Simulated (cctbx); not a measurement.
# Structure factors of ZnCo₃C: free atoms against the crystal

ZnCo₃C, cubic, space group Pm3̄m (No. 221), with a = 3.743 Å. Static structure factors of the conventional cell, from a density by PBE in GPAW (a 550 eV cutoff and 6 × 6 × 6 k-points), are set against those of free spherical atoms at the same places. The geometry is the one relaxed with PBE. The run is spin-polarised and started ferromagnetic.

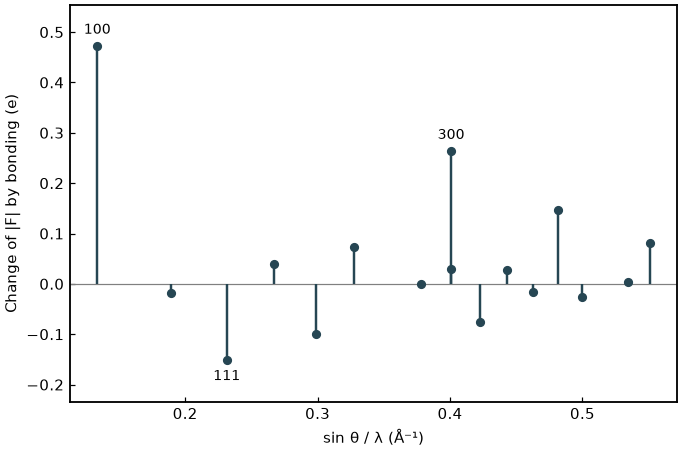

Among the reflections shown the largest change is on 100: |F| goes from 1.34 to 1.81 e, a change of +35.2 %.

| reflection | d (Å) | free atoms (e) | crystal (e) | change (e) |
| --- | --- | --- | --- | --- |
| 100 | 3.743 | 1.34 | 1.81 | 0.472 |
| 110 | 2.646 | 6.92 | 6.90 | −0.018 |
| 111 | 2.161 | 79.56 | 79.41 | −0.152 |
| 200 | 1.871 | 80.56 | 80.60 | 0.040 |
| 210 | 1.674 | 0.47 | 0.37 | −0.100 |
| 211 | 1.528 | 5.22 | 5.29 | 0.074 |
| 220 | 1.323 | 65.88 | 65.88 | 0.000 |
| 221 | 1.248 | 0.73 | 0.76 | 0.029 |

The structure is taken as given: this run doesn't tell whether it is the form that the compound takes at room conditions.

Values given without a source come from calculations.

Wall times in the study that this comes from, which may hold more runs than are used here (ZnCo3C), on shared hosts:

| program | run | level | atoms | k-mesh | cutoff | hardware | wall time |
| --- | --- | --- | --- | --- | --- | --- | --- |
| GPAW | SCF and density | PBE, spin-polarised | 5 | 6×6×6 | 550 eV | 4 MPI ranks of Arm Neoverse V2 | 22 s |
| cctbx | structure factors | – | – | – | – | 1 thread of Arm Neoverse V2 | 0.25 s |

Each time is that of one step. Some steps read the files of earlier runs, which need not all be listed here.
